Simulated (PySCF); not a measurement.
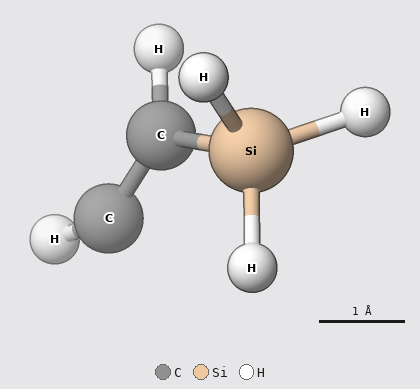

Figure 1. The structure as given in the input (ball-and-stick view, seen at a tilt).

# Geometry relaxation of C2H5Si

System: C2H5Si, multiplicity 2, SMILES [CH]=C[SiH3].
Method: PBE0-D3(BJ)/def2-SVP geometry optimisation, gas phase (PySCF 2.14.0).

Output
```
step   0  E = -368.22523181  max force = 0.033567
step   1  E = -368.22811451  max force = 0.003985
step   2  E = -368.22816417  max force = 0.000399
step   3  E = -368.22816554  max force = 0.000080
optimisation converged
```

Trajectory as extended XYZ (Å, eV, eV/Å), 4 frames, from step=0 to step=3
```
8
Properties=species:S:1:pos:R:3:forces:R:3 step=0 energy=-10019.91892
C     1.5191   -0.1149   -0.1550    0.2442  -0.1988  -0.9077
C     0.5121    0.0965    0.6181   -1.7261   0.1845   0.4670
Si   -1.2901    0.0697    0.0121    0.9438   0.0197   0.3050
H     2.5826   -0.1723   -0.1592    0.9819  -0.0415   0.0522
H     0.5984    0.3104    1.6902    0.2820   0.0603   0.3555
H    -2.0143   -0.9390    0.7915   -0.3563  -0.3657   0.2569
H    -1.3358   -0.2452   -1.4123   -0.0653  -0.1289  -0.5977
H    -1.8761    1.3886    0.2717   -0.3042   0.4704   0.0688
8
Properties=species:S:1:pos:R:3:forces:R:3 step=1 energy=-10019.99737
C     1.5136   -0.1215   -0.1897    0.0747   0.0059   0.0607
C     0.4971    0.0980    0.6136    0.1736   0.0084   0.0842
Si   -1.2811    0.0718    0.0307   -0.2049   0.0069  -0.0294
H     2.6068   -0.1677   -0.1335   -0.1158   0.0035  -0.0188
H     0.6908    0.3100    1.6857   -0.0277  -0.0177  -0.0994
H    -2.0627   -0.9495    0.7991    0.0379   0.0135  -0.0157
H    -1.3445   -0.2481   -1.4259    0.0272   0.0046   0.0254
H    -1.9271    1.4012    0.2760    0.0350  -0.0249  -0.0071
8
Properties=species:S:1:pos:R:3:forces:R:3 step=2 energy=-10019.99872
C     1.5143   -0.1194   -0.1809   -0.0020  -0.0009   0.0042
C     0.4968    0.1009    0.6191    0.0056  -0.0052  -0.0205
Si   -1.2858    0.0699    0.0273   -0.0008   0.0024   0.0009
H     2.6046   -0.1660   -0.1325   -0.0098   0.0021   0.0025
H     0.6817    0.3156    1.6885    0.0039   0.0040   0.0144
H    -2.0593   -0.9564    0.7932    0.0011   0.0031  -0.0049
H    -1.3318   -0.2501   -1.4286    0.0031   0.0009   0.0058
H    -1.9273    1.3995    0.2699   -0.0010  -0.0063  -0.0022
8
Properties=species:S:1:pos:R:3:forces:R:3 step=3 energy=-10019.99876
C     1.5142   -0.1180   -0.1770   -0.0017  -0.0011   0.0009
C     0.4959    0.1031    0.6215   -0.0041  -0.0011  -0.0030
Si   -1.2852    0.0680    0.0251    0.0039   0.0019   0.0029
H     2.6042   -0.1631   -0.1272    0.0028   0.0010   0.0013
H     0.6794    0.3204    1.6910    0.0003   0.0011   0.0005
H    -2.0590   -0.9600    0.7876   -0.0007  -0.0016  -0.0010
H    -1.3248   -0.2519   -1.4307    0.0015  -0.0002  -0.0005
H    -1.9312    1.3955    0.2655   -0.0019   0.0000  -0.0011
```

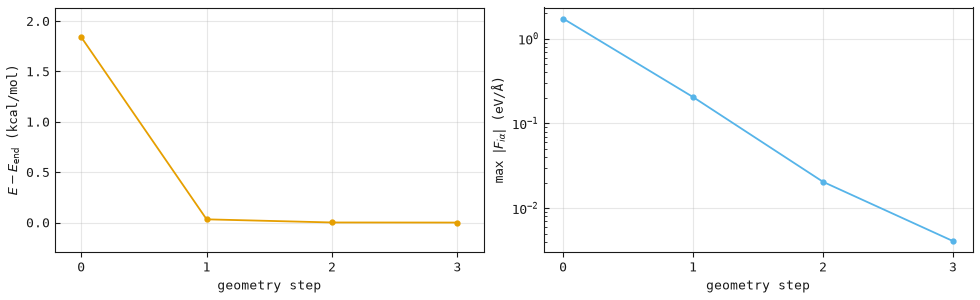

Figure 2. Progress of the relaxation, step by step (steps are counted from 0).

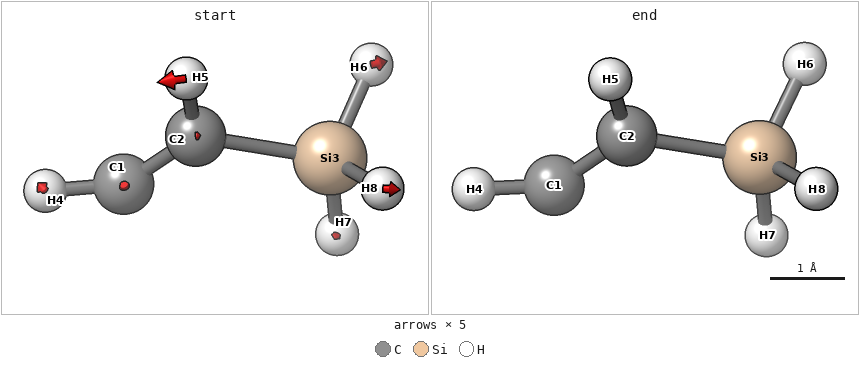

Figure 3. Before (left) and after (right) the relaxation, at one scale (ball-and-stick view, seen at a tilt). The red arrows give the displacements, magnified 5 times. Over 3 geometry steps the energy falls by 1.84 kcal/mol. The largest force component goes from 1.7 to 0.0041 eV/Å. The largest move after the best rigid fit is that of H5, 0.083 Å. Largest moves by element: H 0.083 Å, C 0.025 Å, Si 0.015 Å. Among the contacts that change: Si3–H7 1.460 → 1.491 Å, Si3–H6 1.466 → 1.496 Å, C1–H4 1.065 → 1.092 Å, C1–C2 1.287 → 1.313 Å. Among the angles that change: Si3–C2–H5 112.9° → 117.9°, C1–C2–H5 123.9° → 119.5°, C2–C1–H4 142.4° → 138.9°. (Atoms are counted from 1 in the order of the input.)

The run was set up as follows.

The input
```
{"job": {"xc": "PBE0", "basis": "def2-SVP", "d3": "d3bj", "grid": 1, "kind": "geom"}, "charge": 0, "multiplicity": 2}
C      1.519053    -0.114877    -0.154984
C      0.512066     0.096536     0.618121
Si    -1.290131     0.069646     0.012144
H      2.582610    -0.172330    -0.159148
H      0.598432     0.310388     1.690189
H     -2.014323    -0.939013     0.791540
H     -1.335849    -0.245171    -1.412282
H     -1.876143     1.388647     0.271660
```

The first line tells a small driver script what to run in PySCF; the rest is the geometry in Å.

Launch command:
```bash
OMP_NUM_THREADS=1 python <driver script> task.json out
```

Key numbers

- outcome: converged
- total energy: −368.228166 hartree
- ⟨S²⟩: 0.765
- dipole moment: 0.96 D
- point group: Cs
- hardware: 1 CPU thread, shared host
- wall time: 9 s
- peak memory: 0.45 GiB

Hardware: one thread of Arm Neoverse V1. The machine was shared with other jobs.
